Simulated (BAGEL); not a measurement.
**C3H2F4 (2,3,3,3-tetrafluoropropene): a chain of runs**

Aim: a series of 15 runs (PBE0/6-31G*, RI-MP2/6-31G*) of C3H2F4. 

Program for the calculation: BAGEL 1.2.2.

1 further run of the same task is left out (set aside as unsound or not needed).

### 1 The system as given

C3H2F4: 9 atoms, total charge 0, spin state singlet. As SMILES, `C=C(F)C(F)(F)F`. One bond was lengthened or shortened from a relaxed shape.

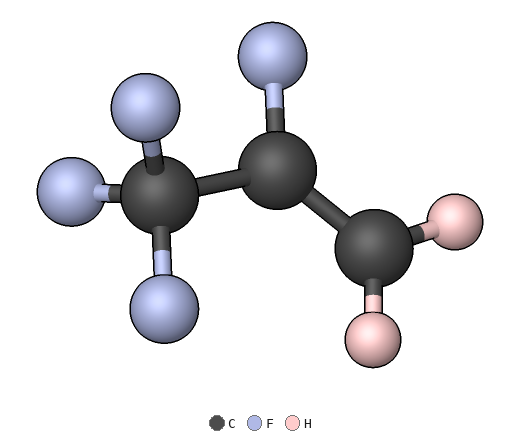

Viewed from a chosen angle; carbon dark grey, fluorine light blue, hydrogen pink.

### 2 A single-point energy at PBE0/6-31G(d) (density fitting with svp-jkfit, spherical functions) (run 1)

calc.json reads:

```json
{ "bagel": [

{
  "title": "molecule",
  "basis": "6-31gs.json",
  "df_basis": "svp-jkfit",
  "angstrom": true,
  "geometry": [
    { "atom": "C", "xyz": [   -0.034002,   -0.896064,    0.988229 ] },
    { "atom": "C", "xyz": [   -0.210002,   -0.479564,   -0.247071 ] },
    { "atom": "F", "xyz": [   -0.401102,   -1.306964,   -1.271371 ] },
    { "atom": "C", "xyz": [   -0.225802,    0.955436,   -0.700571 ] },
    { "atom": "F", "xyz": [   -1.218900,    1.216800,   -1.184200 ] },
    { "atom": "F", "xyz": [   -0.032002,    1.785836,    0.322229 ] },
    { "atom": "F", "xyz": [    0.730298,    1.180136,   -1.605171 ] },
    { "atom": "H", "xyz": [   -0.039202,   -1.953264,    1.216629 ] },
    { "atom": "H", "xyz": [    0.116898,   -0.179564,    1.781429 ] }
  ]
},
{
  "title": "ks",
  "xc_func": "pbe0"
},
{
  "title": "print",
  "file": "orbitals.molden",
  "orbitals": true
}

]}
```

The basis set 6-31G* is read from a file made from the Basis Set Exchange's data (not shown).

Command:

```sh
$ BAGEL_NUM_THREADS=1 BAGEL calc.json > calc.out
```

The program printed:

```text
* using 1 threads per process

  ===============================================================
  ===============================================================

  *** Geometry ***

  { "atom" : "C", "xyz" : [     -0.064254,     -1.693316,      1.867482 ] },
  { "atom" : "C", "xyz" : [     -0.396846,     -0.906245,     -0.466897 ] },
  { "atom" : "F", "xyz" : [     -0.757973,     -2.469804,     -2.402543 ] },
[... 5 lines of this table left out ...]
  { "atom" : "H", "xyz" : [      0.220905,     -0.339327,      3.366413 ] },

  Number of auxiliary basis functions:      569

  Since a DF basis is specified, we compute 2- and 3-index integrals:
    o Being stored without compression. Storage requirement is 0.047 GB

  Number of basis functions:      102
  Number of electrons      :       56

    * METHOD: MOLECULE                             0.39

  *** Kohn-Sham DFT ***

    * Removing 18764 points whose weight is below 1.00e-10
    * Grid points: 115390

  === Nuclear Repulsion ===
   343.0832775165

       - DIIS with orbital gradients will be used.

  === KS iteration (pbe0 / 6-31gs.json) ===
      0       -460.64035305          0.12871413           0.56
      1       -304.19448538          0.21726672           0.53
      2       -343.70008895          0.17173727           0.54
[... 19 lines of this table left out ...]
     22       -514.29608515          0.00000001           0.54
    * SCF iteration converged.

    * Permanent dipole moment:
           (    0.224114,     0.235050,    -0.449369) a.u.

    * METHOD: KS                                  12.95

    * METHOD: PRINT                                0.03

  ===============================================================
```

Run time: 14 s. Hardware: 1 thread of Arm Neoverse V1, shared host; peak memory 0.57 GiB.

### 3 Bond 5-4 at 1.335 A: a single-point energy at RI-MP2/6-31G(d) (density fitting with svp-jkfit, spherical functions) (run 2)

mp2.json reads:

```json
{ "bagel" : [

{
  "title" : "molecule",
  "basis" : "6-31gs.json",
  "df_basis" : "svp-jkfit",
  "angstrom" : "true",
  "geometry" : [
    { "atom" : "C", "xyz" : [       0.141328,      -0.942207,       1.073613 ] },
    { "atom" : "C", "xyz" : [      -0.034672,      -0.525707,      -0.161687 ] },
    { "atom" : "F", "xyz" : [      -0.225772,      -1.353107,      -1.185987 ] },
    { "atom" : "C", "xyz" : [      -0.050472,       0.909293,      -0.615187 ] },
    { "atom" : "F", "xyz" : [      -1.218900,       1.216800,      -1.184200 ] },
    { "atom" : "F", "xyz" : [       0.143328,       1.739693,       0.407613 ] },
    { "atom" : "F", "xyz" : [       0.905628,       1.133993,      -1.519787 ] },
    { "atom" : "H", "xyz" : [       0.136128,      -1.999407,       1.302013 ] },
    { "atom" : "H", "xyz" : [       0.292228,      -0.225707,       1.866813 ] }
  ]
},

{ "title" : "hf" },

{ "title" : "mp2", "ncore" : 7 }

]}
```

The basis set 6-31G* is read from a file made from the Basis Set Exchange's data (not shown).

Command:

```sh
$ BAGEL_NUM_THREADS=1 BAGEL mp2.json > mp2.out
```

The program printed:

```text
* using 1 threads per process

  ===============================================================
  ===============================================================

  *** Geometry ***

  { "atom" : "C", "xyz" : [      0.267071,     -1.780513,      2.028835 ] },
  { "atom" : "C", "xyz" : [     -0.065521,     -0.993442,     -0.305544 ] },
  { "atom" : "F", "xyz" : [     -0.426647,     -2.557002,     -2.241191 ] },
[... 5 lines of this table left out ...]
  { "atom" : "H", "xyz" : [      0.552231,     -0.426524,      3.527765 ] },

[... 23 lines left out ...]
    * SCF iteration converged.
[... 1 line left out ...]
    * Permanent dipole moment:
[... 2 lines left out ...]
    * METHOD: HF                                   2.02

  *** RHF ***

  === Nuclear Repulsion ===
   334.1947567105

      * DIIS with orbital gradients will be used.

  === RHF iteration (6-31gs.json) ===
      0       -512.49559017          0.00000000           0.12
    * SCF iteration converged.

    * Permanent dipole moment:
           (   -0.113258,     0.403209,    -0.824195) a.u.

  === DF-MP2 calculation ===

    * freezing 7 orbitals
    * 3-index integral transformation done
    * assembly done

      MP2 correlation energy:   -1.0435656263      0.13

      MP2 total energy:       -513.5391557916

    * METHOD: MP2                                  0.40

  ===============================================================
```

It took 3 s on 1 thread of Arm Neoverse V1, shared host; peak memory 0.17 GiB.

Runs 3 to 4 aren't shown in full; the table further down has their settings and results.

### 4 Bond 5-4 at 1.536 A: the energy at PBE0/6-31G(d) (density fitting with svp-jkfit, spherical functions) (run 5)

dft.json reads:

```json
{ "bagel" : [

{
  "title" : "molecule",
  "basis" : "6-31gs.json",
  "df_basis" : "svp-jkfit",
  "angstrom" : true,
  "geometry" : [
    { "atom" : "C", "xyz" : [       0.316570,      -0.988328,       1.158955 ] },
    { "atom" : "C", "xyz" : [       0.140570,      -0.571828,      -0.076345 ] },
    { "atom" : "F", "xyz" : [      -0.050530,      -1.399228,      -1.100645 ] },
    { "atom" : "C", "xyz" : [       0.124770,       0.863172,      -0.529845 ] },
    { "atom" : "F", "xyz" : [      -1.218900,       1.216800,      -1.184200 ] },
    { "atom" : "F", "xyz" : [       0.318570,       1.693572,       0.492955 ] },
    { "atom" : "F", "xyz" : [       1.080870,       1.087872,      -1.434445 ] },
    { "atom" : "H", "xyz" : [       0.311370,      -2.045528,       1.387355 ] },
    { "atom" : "H", "xyz" : [       0.467470,      -0.271828,       1.952155 ] }
  ]
},

{ "title" : "ks", "xc_func" : "pbe0" },

{ "title" : "print", "file" : "orbitals.molden", "orbitals" : true }

]}
```

The basis set 6-31G* is read from a file made from the Basis Set Exchange's data (not shown).

Command:

```sh
$ BAGEL_NUM_THREADS=1 BAGEL dft.json > dft.out
```

The program printed:

```text
* using 1 threads per process

  ===============================================================
  ===============================================================

  *** Geometry ***

  { "atom" : "C", "xyz" : [      0.598231,     -1.867669,      2.190108 ] },
  { "atom" : "C", "xyz" : [      0.265639,     -1.080598,     -0.144271 ] },
  { "atom" : "F", "xyz" : [     -0.095488,     -2.644158,     -2.079918 ] },
[... 5 lines of this table left out ...]
  { "atom" : "H", "xyz" : [      0.883390,     -0.513680,      3.689038 ] },

  Number of auxiliary basis functions:      569

  Since a DF basis is specified, we compute 2- and 3-index integrals:
    o Being stored without compression. Storage requirement is 0.047 GB

  Number of basis functions:      102
  Number of electrons      :       56

    * METHOD: MOLECULE                             0.39

  *** Kohn-Sham DFT ***

    * Removing 18094 points whose weight is below 1.00e-10
    * Grid points: 116060

  === Nuclear Repulsion ===
   326.7203536765

       - DIIS with orbital gradients will be used.

  === KS iteration (pbe0 / 6-31gs.json) ===
      0       -463.74679925          0.11700075           0.55
      1       -275.11059505          0.23769339           0.51
      2       -373.26558585          0.17313218           0.51
[... 20 lines of this table left out ...]
     23       -514.32664609          0.00000000           0.52
    * SCF iteration converged.

    * Permanent dipole moment:
           (   -0.380341,     0.444200,    -0.805559) a.u.

    * METHOD: KS                                  12.96

    * METHOD: PRINT                                0.03

  ===============================================================
```

Wall time 14 s (1 thread of Arm Neoverse V1, shared host); peak memory 0.57 GiB.

Runs 6 to 14 aren't shown in full; the table further down has their settings and results.

### 5 Bond 5-4 at 3.739 A: a single-point energy at PBE0/6-31G(d) (density fitting with svp-jkfit, spherical functions) (run 15)

input.json reads:

```json
{ "bagel": [

{
  "title": "molecule",
  "basis": "6-31gs.json",
  "df_basis": "svp-jkfit",
  "angstrom": true,
  "geometry": [
    { "atom": "C", "xyz": [    2.244410,   -1.495697,    2.097795 ] },
    { "atom": "C", "xyz": [    2.068410,   -1.079197,    0.862495 ] },
    { "atom": "F", "xyz": [    1.877310,   -1.906597,   -0.161805 ] },
    { "atom": "C", "xyz": [    2.052610,    0.355803,    0.408995 ] },
    { "atom": "F", "xyz": [   -1.218900,    1.216800,   -1.184200 ] },
    { "atom": "F", "xyz": [    2.246410,    1.186203,    1.431795 ] },
    { "atom": "F", "xyz": [    3.008710,    0.580503,   -0.495605 ] },
    { "atom": "H", "xyz": [    2.239210,   -2.552897,    2.326195 ] },
    { "atom": "H", "xyz": [    2.395310,   -0.779197,    2.890995 ] }
  ]
},
{
  "title": "ks",
  "xc_func": "pbe0"
},
{
  "title": "print",
  "file": "orbitals.molden",
  "orbitals": true
}

]}
```

The basis set 6-31G* is read from a file made from the Basis Set Exchange's data (not shown).

Command:

```sh
$ BAGEL_NUM_THREADS=1 BAGEL input.json > input.out
```

The program printed:

```text
* using 1 threads per process

  ===============================================================
  ===============================================================

  *** Geometry ***

  { "atom" : "C", "xyz" : [      4.241320,     -2.826458,      3.964258 ] },
  { "atom" : "C", "xyz" : [      3.908728,     -2.039387,      1.629879 ] },
  { "atom" : "F", "xyz" : [      3.547602,     -3.602946,     -0.305767 ] },
[... 5 lines of this table left out ...]
  { "atom" : "H", "xyz" : [      4.526480,     -1.472469,      5.463189 ] },

  Number of auxiliary basis functions:      569

  Since a DF basis is specified, we compute 2- and 3-index integrals:
    o Being stored without compression. Storage requirement is 0.047 GB

  Number of basis functions:      102
  Number of electrons      :       56

    * METHOD: MOLECULE                             0.38

  *** Kohn-Sham DFT ***

    * Removing 16194 points whose weight is below 1.00e-10
    * Grid points: 117960

  === Nuclear Repulsion ===
   284.5362410539

       - DIIS with orbital gradients will be used.

  === KS iteration (pbe0 / 6-31gs.json) ===
      0       -435.82493093          0.14350849           0.56
      1       -283.68638041          0.11740563           0.53
      2       -430.66185990          0.15687548           0.52
[... 96 lines of this table left out ...]
     99       -455.75914860          0.14438995           0.53
    * Max iteration reached in SCF.

    * Permanent dipole moment:
           (   48.895243,    -1.847806,    -0.454880) a.u.

    * METHOD: KS                                  53.94

    * METHOD: PRINT                                0.03

  ===============================================================
```

Wall time 55 s (1 thread of Arm Neoverse V1, shared host); peak memory 0.58 GiB.

No converged result was reached.

### 6 Overview of the runs

| run | level | frozen core orbitals | partner | energy (Eh) | wall time |
| --- | --- | --- | --- | --- | --- |
| 1 | PBE0/6-31G* (density fitting with svp-jkfit, spherical functions) | – | bond 5-4 at 1.135 A | -514.296085 | 14 s |
| 2 | RI-MP2/6-31G* (density fitting with svp-jkfit, spherical functions) | 7 | bond 5-4 at 1.335 A | -513.539156 | 3 s |
| 3 | PBE0/6-31G* (density fitting with svp-jkfit, spherical functions) | – | bond 5-4 at 1.335 A | -514.346759 | 13 s |
| 4 | RI-MP2/6-31G* (density fitting with svp-jkfit, spherical functions) | 7 | bond 5-4 at 1.536 A | -513.522001 | 3.3 s |
| 5 | PBE0/6-31G* (density fitting with svp-jkfit, spherical functions) | – | bond 5-4 at 1.536 A | -514.326646 | 14 s |
| 6 | RI-MP2/6-31G* (density fitting with svp-jkfit, spherical functions) | 7 | bond 5-4 at 1.803 A | -513.471115 | 3.3 s |
| 7 | PBE0/6-31G* (density fitting with svp-jkfit, spherical functions) | – | bond 5-4 at 1.803 A | -514.274721 | 16 s |
| 8 | RI-MP2/6-31G* (density fitting with svp-jkfit, spherical functions) | 7 | bond 5-4 at 2.137 A | -513.408201 | 3.6 s |
| 9 | PBE0/6-31G* (density fitting with svp-jkfit, spherical functions) | – | bond 5-4 at 2.137 A | -514.212840 | 16 s |
| 10 | RI-MP2/6-31G* (density fitting with svp-jkfit, spherical functions) | 7 | bond 5-4 at 2.537 A | -513.350956 | 3.9 s |
| 11 | PBE0/6-31G* (density fitting with svp-jkfit, spherical functions) | – | bond 5-4 at 2.537 A | not converged | 55 s |
| 12 | RI-MP2/6-31G* (density fitting with svp-jkfit, spherical functions) | 7 | bond 5-4 at 3.072 A | -513.306423 | 5.1 s |
| 13 | PBE0/6-31G* (density fitting with svp-jkfit, spherical functions) | – | bond 5-4 at 3.072 A | not converged | 57 s |
| 14 | RI-MP2/6-31G* (density fitting with svp-jkfit, spherical functions) | 7 | bond 5-4 at 3.739 A | -513.294502 | 5.1 s |
| 15 | PBE0/6-31G* (density fitting with svp-jkfit, spherical functions) | – | bond 5-4 at 3.739 A | not converged | 55 s |

### 7 What came out

```
                                                                quantity          value
                               bond 5-4 at 3.739 A, run 14: total energy  -513.29450 Eh
bond 5-4 at 3.739 A, run 14: correlation energy (7 core orbitals frozen)    -1156.8 mEh
```

What this shows: In runs 10, 12, 14 a closed-shell determinant meets a far-stretched bond, which it describes badly. All runs together took 4.4 min, the longest 57 s. 3 of the 15 runs did not end normally.
